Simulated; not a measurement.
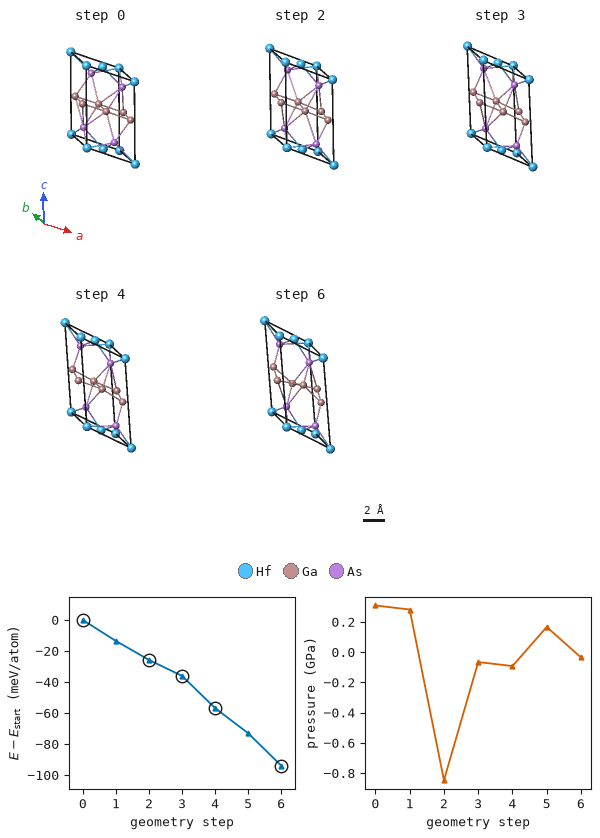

Frames of a relaxation of a crystal of HfGa2As2 (a generated structure, set up in P1) (coarse preliminary run), marked on the history of the run. A ball-and-stick model of the cell of the calculation, seen slightly off an axis.

Level of theory: DFT PBE, scalar-relativistic, plane waves, PAW. Set-up: plane-wave cutoff 420 eV; k-point mesh 4 × 4 × 4; occupations gaussian; smearing width 0.2 eV; no spin polarisation; cell and atoms relaxed; force threshold 0.025 eV/Å; at most 60 steps.

**What happens along the run?**

The run was cut off at its time limit before the relaxation converged, so the last structure is only a point on the way. The largest moves relative to the cell, 0.51 Å, are those of As atoms. By element the largest moves are As 0.51 Å, Ga 0.43 Å, Hf 0.03 Å. Cell: a 5.221 → 5.066 Å (−3.0 %), b 5.120 → 5.144 Å (+0.5 %), c 8.146 → 9.020 Å (+10.7 %), α 88.5° → 85.7°, β 112.5° → 123.9°, γ 90.5° → 90.2°. Volume −3.4 %. Near-neighbour distances that change, for instance: As–Ga 3.091 → 4.082 Å, As–Ga 3.051 → 3.965 Å, As–Ga 3.098 → 4.000 Å, As–Ga 3.103 → 2.626 Å. Bond angles that change, for instance: Ga–Ga–As 111.6° → 73.2°, Ga–Ga–As 113.9° → 78.7°, Ga–Ga–As 67.5° → 100.3°. The space group stays P1 (No. 1). The energy falls by 93.9 meV per atom in 6 geometry steps. The largest force component goes from 0.74 to 0.4 eV/Å. Pressure: 0.31 GPa at the start and −0.03 GPa at the end. The run took 5.7 min on 1 thread of Intel(R) Xeon(R) 6975P-C (Granite Rapids), on a shared host, peak memory 0.95 GiB. From step 0 to 2: an As atom moves most (0.29 Å), volume +1.8 %, energy −25.7 meV per atom. From step 2 to 3: As atoms move most (0.16 Å), volume −1.4 %, energy −10.3 meV per atom. From step 3 to 4: Ga atoms move most (0.17 Å), volume −1.6 %, energy −20.8 meV per atom. From step 4 to 6: a Ga atom moves most (0.38 Å), volume −2.2 %, energy −37.1 meV per atom.

```csv
step,"E − E(0), meV/atom","largest force component, eV/Å","pressure, GPa","volume, Å³/atom"
0,0.00,0.7361,0.31,20.110
1,-13.49,0.2627,0.28,20.017
2,-25.72,0.2510,-0.85,20.466
3,-36.01,0.3552,-0.06,20.190
4,-56.78,0.3566,-0.09,19.859
5,-72.96,0.3304,0.17,19.569
6,-93.87,0.4007,-0.03,19.431
```
